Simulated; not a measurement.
## Ca(111) slab, 5 layers: heat capacity C_V against temperature, fitted and tested on a withheld row

System: Ca(111) slab, 5 layers, 5 Ca in the cell. Cell as run: a = 3.807, b = 3.807, c = 49.203 Å, angles 90.0, 90.0, 120.0°, 5 atoms. From the study “Lattice dynamics of Ca(111) slab, 5 layers”.

Method: DFT LDA, scalar-relativistic, plane waves, PAW. Settings shared by all rows: cutoff 420 eV, 9×9×1 k-mesh, 3×3×1 q-mesh, Methfessel-Paxton occupations, smearing width 0.15 eV. Values taken over the cell's volume include its vacuum. The program's warnings: symmetry narrowed by fft grid. In a sheet or slab the interpolated bending branch near Γ is rough, since the rotational sum rule isn't imposed. The starting cell was built on a prototype and not taken from a measurement. These are harmonic frequencies at zero temperature: anharmonic shifts, linewidths and thermal expansion are left out.

Harmonic thermodynamic functions per atom, from the density of states. Interpolated from a 3×3×1 q mesh.

The table, with one value held back:

| temperature (K) | heat capacity C_V (J/mol-atom/K) |
| --- | --- |
| 0 | 0.00 |
| 100 | 19.88 |
| 200 | 23.49 |
| 300 | ? |
| 400 | 24.56 |
| 500 | 24.69 |
| 600 | 24.76 |
| 700 | 24.81 |
| 800 | 24.84 |
| 900 | 24.86 |
| 1000 | 24.87 |

**Question.** Choose a law, fit it, and give the withheld heat capacity C_V (temperature = 300 K).

**Law.** At high temperature the harmonic heat capacity approaches 3R as C_V = 3R (1 − Θ²/20T² + b/T⁴), a parabola in 1/T², with Θ the second-moment Debye temperature. Only rows above 0.85 × 3R are used. In symbols, C_V = c0 + c1 w + c2 w², w = 10⁴/T², with heat capacity C_V in J/mol-atom/K.

**Fit.** Least squares on 8 rows gives c0 = 24.9322, c1 = -6.0636 and c2 = 1.1801.

| temperature (K) | w | computed | fit | computed − fit |
| --- | --- | --- | --- | --- |
| 200 | 0.25 | 23.49 | 23.490 | 0.000 |
| 400 | 0.0625 | 24.56 | 24.558 | 0.002 |
| 500 | 0.04 | 24.69 | 24.692 | -0.002 |
| 600 | 0.027778 | 24.76 | 24.765 | -0.005 |
| 700 | 0.020408 | 24.81 | 24.809 | 0.001 |
| 800 | 0.015625 | 24.84 | 24.838 | 0.002 |
| 900 | 0.012346 | 24.86 | 24.858 | 0.002 |
| 1000 | 0.01 | 24.87 | 24.872 | -0.002 |

The intercept, 24.93, stands against 3R = 24.94 J/(mol K). From the linear term, Θ = √(−20 × 10⁴ c1 / c0) = 221 K.

**Prediction.** At temperature = 300 K, w = 0.11111, so the law predicts 24.273 J/mol-atom/K. The computed value is 24.28 J/mol-atom/K, within one unit of its last digit of the prediction. The row lies between fitted rows, so this is an interpolation. The miss is of the size of the rounding of the printed values.

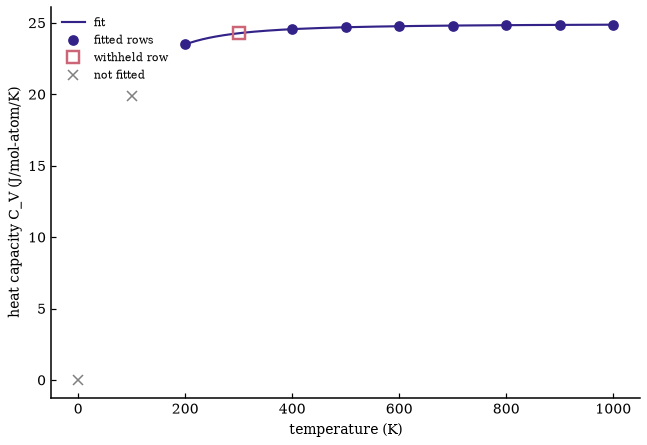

The rows, the fitted law and the withheld row.

The run (DFPT phonons, LDA, Ca, 5 atoms, k-mesh 9×9×1, cutoff 420 eV, q-mesh 3×3×1) took 14 min on 8 threads of Arm Neoverse V2, shared host.

[Hosts, paths, dates, database ids (printed as entryN), source tags and the programs' standing remarks are cut or masked in the printed files.]
